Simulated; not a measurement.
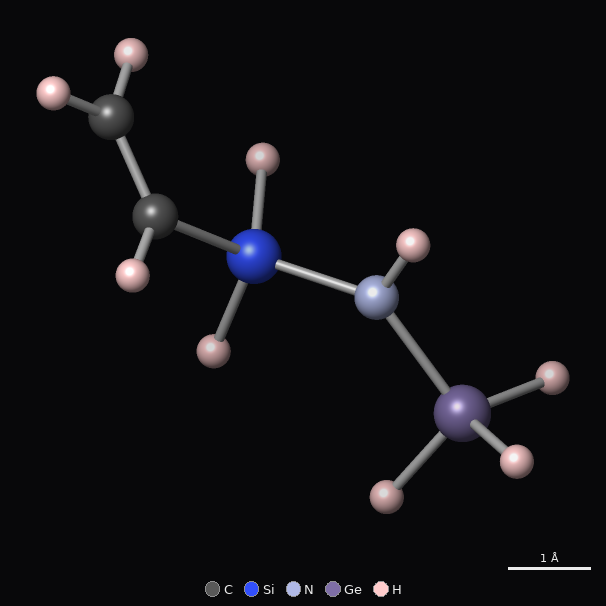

The picture shows the input geometry.

Input file:

```yaml
crystal:
  periodic: [false, false, false]
  atoms:
    - {symbol: C, position_ang: [-1.550203, 0.003942, 2.554039]}
    - {symbol: C, position_ang: [-0.723625, 0.565285, 1.674913]}
    - {symbol: Si, position_ang: [0.310288, -0.441143, 0.503547]}
    - {symbol: N, position_ang: [-0.026709, -0.046142, -1.135078]}
    - {symbol: Ge, position_ang: [1.165197, 0.163975, -2.517558]}
    - {symbol: H, position_ang: [-2.157270, 0.587501, 3.241213]}
    - {symbol: H, position_ang: [-1.652008, -1.076068, 2.625602]}
    - {symbol: H, position_ang: [-0.663402, 1.652533, 1.643215]}
    - {symbol: H, position_ang: [0.038217, -1.868707, 0.849427]}
    - {symbol: H, position_ang: [1.763336, -0.175584, 0.687955]}
    - {symbol: H, position_ang: [-0.993975, -0.087494, -1.422331]}
    - {symbol: H, position_ang: [2.511156, 0.552774, -1.893001]}
    - {symbol: H, position_ang: [0.642550, 1.274085, -3.446862]}
    - {symbol: H, position_ang: [1.323447, -1.134157, -3.336383]}
basis:
  gaussian: {orbitals: "6-31G*"}
hamiltonian: {xc: {name: revPBE}, dispersion: d3bj}
md: {timestep: 2 fs, n_steps: 50, ensemble: nvt_nose_hoover, temperature: 700, initial_velocities: maxwell_boltzmann, seed: 709}
```

Command:

```sh
dft run in.yaml --threads 2 --pin off --events-out ev --progress --plain --max-ram 32768MiB --backend cpu
```

What the program printed (its end):

```
mean field -68090.24870779 eV, -2502.2704867831 hartree, gradient 1.6e-5 eV, S^2 0.000000; 1 other end points of the search recorded, 0 dependent functions left out
the calculation of the forces begins
reference -68090.24876406 eV, -2502.2704888510 hartree; 37, 37 occupied and 80, 80 virtual orbitals, 1479 factors
md step    50: t =   100.00 fs  T =   507.0 K  F+E_penalty+E_count = -68091.01047190 eV  E_kin = 0.786374 eV  conserved = -68090.50683040 eV  (31 SCF iters, 5 dispersion substeps)
Total energy: -68091.01052817 eV, -2502.2984831657 hartree
Atom 0 at    -1.756255     0.160938     2.189177 Å, force     1.673772     0.925996     1.072619 eV/Å
Atom 1 at    -0.538838     0.656026     1.688206 Å, force    -2.824426    -2.860534     0.564301 eV/Å
Atom 2 at     0.433969    -0.546858     0.684792 Å, force     1.621192     0.309657    -2.436720 eV/Å
Atom 3 at     0.051765    -0.445229    -1.096508 Å, force     2.826366     0.394076     1.114923 eV/Å
Atom 4 at     1.106558     0.233144    -2.525405 Å, force     0.142371     0.763316     0.916700 eV/Å
Atom 5 at    -2.443719     0.857421     2.800672 Å, force     0.612810    -1.109824    -1.034125 eV/Å
Atom 6 at    -1.891199    -0.970106     2.299078 Å, force    -0.165918     1.428473    -0.316723 eV/Å
Atom 7 at    -0.316464     1.679280     1.637356 Å, force     0.166214     1.878291     0.140406 eV/Å
Atom 8 at     0.073092    -1.954347     1.091944 Å, force     0.214092     0.153473     0.254280 eV/Å
Atom 9 at     1.999919    -0.140017     0.593496 Å, force    -1.408440    -0.647864     0.436522 eV/Å
Atom 10 at    -0.882810    -0.489971    -1.377057 Å, force    -2.261901    -0.194550    -0.493142 eV/Å
Atom 11 at     2.651875     0.088176    -2.226114 Å, force    -0.484243     0.026607     0.104099 eV/Å
Atom 12 at     0.791218     1.759926    -2.931049 Å, force     0.120736    -0.493369     0.339067 eV/Å
Atom 13 at     0.772242    -0.550240    -3.770691 Å, force    -0.232624    -0.573750    -0.662208 eV/Å
Dipole moment:    -0.277923     0.086016     0.150306 e Å
```

Self-consistency was reached.

Run time: the calculation behind this (14 atoms in its input) needed 1.7 min of wall time on 2 threads of AMD EPYC 7R13. The host was shared, and the program was a development build.
